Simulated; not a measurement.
```xyz
6

C    -0.9149   -1.4062   -0.5372
F    -2.0269   -0.5811   -0.7965
Ga   -0.5724    1.5486   -1.1069
S     0.6249   -0.4471   -0.6033
H    -1.0631   -1.8438    0.4614
H    -0.9168   -2.1999   -1.2992
```

Geometry: B3LYP-D3(BJ)/def2-SVP.

These are results of isolated molecule in a Gaussian basis; Kohn-Sham density functional theory, functional PBE0, not measurements.

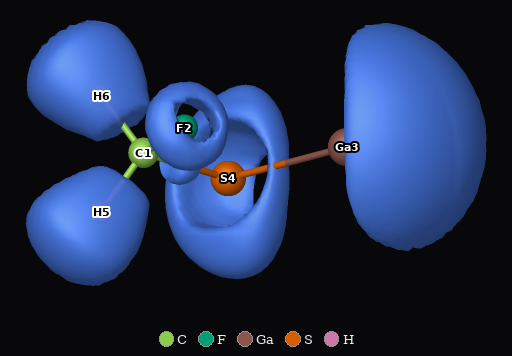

CH2FGaS. Isosurface of the ELF at 0.85 (blue), seen from one side. Only the valence region is drawn (cores and ρ < 0.01 e/Å³ removed).

> Describe the localisation domains.

The surface consists of one region between bonded C–S atoms (shared pairs), two regions around hydrogen nuclei, one lobe on Ga, pointing away from the bonds (lone pairs), one region wrapped around F (its valence shell) and one region wrapped around S (its valence shell). Along the contacts the grid gives the following. C–F (1.41 Å): the ELF peaks at about 0.80 between the atoms, as expected for a polar covalent bond. C–S (1.82 Å): the ELF peaks at about 0.90 between the atoms; a shared electron pair.

The run behind this (6 atoms in its input) took 6.9 s of wall time on 2 threads of Arm Neoverse V1. Command: `dft run input.yaml --threads 2 --pin off --max-ram 4350MiB --events-out events.jsonl --progress --plain --runs-dir runs`. The host was shared, so the time is rough. The program was a development build.
